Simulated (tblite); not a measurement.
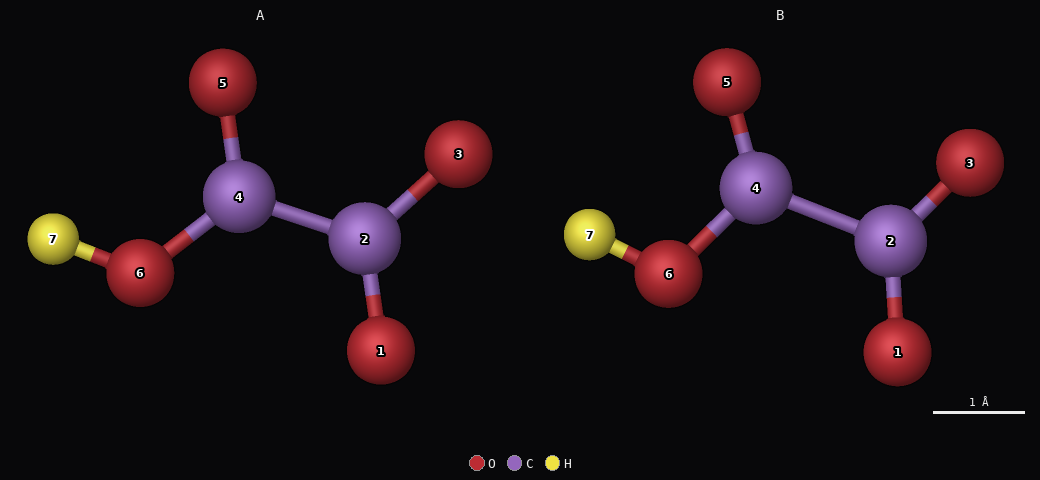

Two geometries of C2HO4 (charge −1), drawn at one scale. One is the start of a relaxation, the other its converged end. A ball-and-stick model, seen face on.

Computed with tblite 0.8.0, GFN2-xTB geometry optimisation, gas phase. 

Which geometry has the lower energy?

Answer. Structure B is the relaxed one. The largest move after the best rigid fit is that of H7, 0.19 Å. Largest moves by element: H 0.19 Å, O 0.17 Å, C 0.10 Å. Some distances before and after: C2–O3 1.392 → 1.232 Å, C2–C4 1.461 → 1.599 Å, C4–O5 1.274 → 1.213 Å, O6–H7 1.031 → 0.973 Å. Bond angles that change, for instance: C4–O6–H7 120.9° → 109.0°, C2–C4–O5 116.6° → 126.7°, C2–C4–O6 123.8° → 114.0°. The energy falls by 1.183 eV in 21 geometry steps. Cost: 0.05 s on 1 thread of Arm Neoverse V2, with other jobs on the host.
